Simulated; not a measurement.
Input file:

```
crystal:
  periodic: [false, false, false]
  atoms:
    - {symbol: O, position_ang: [-0.151154, -0.048112, -1.532706]}
    - {symbol: H, position_ang: [0.355034, 0.517918, -2.128604]}
    - {symbol: C, position_ang: [-0.325645, -0.393878, 0.811148]}
    - {symbol: C, position_ang: [0.404844, 0.434121, -0.234095]}
    - {symbol: N, position_ang: [1.253189, 1.303417, -0.131965]}
    - {symbol: H, position_ang: [-0.150661, -1.466850, 0.662176]}
    - {symbol: H, position_ang: [0.024915, -0.105874, 1.802130]}
    - {symbol: H, position_ang: [-1.410623, -0.240842, 0.751816]}
basis:
  gaussian: {orbitals: "def2-TZVPPD.json"}
total_charge: -1
hamiltonian: {xc: pbe0, dispersion: d4}
output: {orbitals: {seedname: orbitals}}
```

Run with:

```sh
dft run in.yaml --threads 4 --pin off --events-out ev --progress --plain --max-ram 9574MiB
```

Geometry: PBE0-D4/def2-TZVPD; the highest occupied orbital lies above zero, a sign that basis and functional describe the outermost electron poorly.

Level of theory: RKS PBE0-D4/def2-TZVPPD.

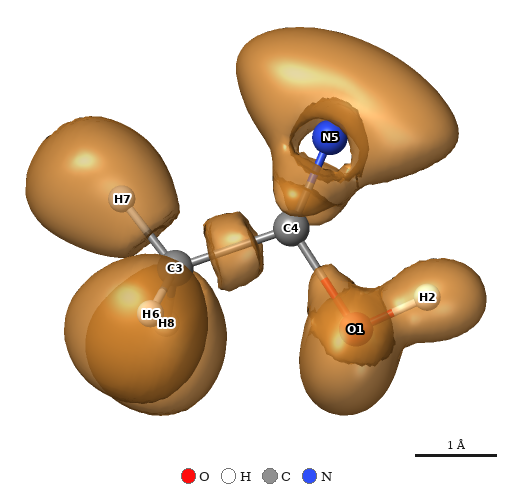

C$_{2}$H$_{4}$NO (charge −1). Isosurface of the ELF at 0.75 (orange), seen across its widest extent. Core shells and regions of very low density are left out.

**Describe the localisation domains.**

The ELF exceeds this value in one region between bonded C–C atoms (shared pairs), three regions around hydrogen nuclei, one region on N in which the atom's valence shell and bonds are merged and one joined region spread over several atoms (H, O), in which their bonds and any lone pairs are merged. Profiles from the grid: C–N (1.22 Å): the ELF peaks at about 0.90 between the atoms (a short, multiple covalent bond). C–O (1.49 Å): the ELF peaks at about 0.85 between the atoms; a shared but strongly polarised pair.

Timing: the PBE0-D4/def2-TZVPPD run behind this (8 atoms in its input) needed 1.6 s of wall time on 4 threads of Arm Neoverse V1. The host was shared with other jobs. The program was a development build.
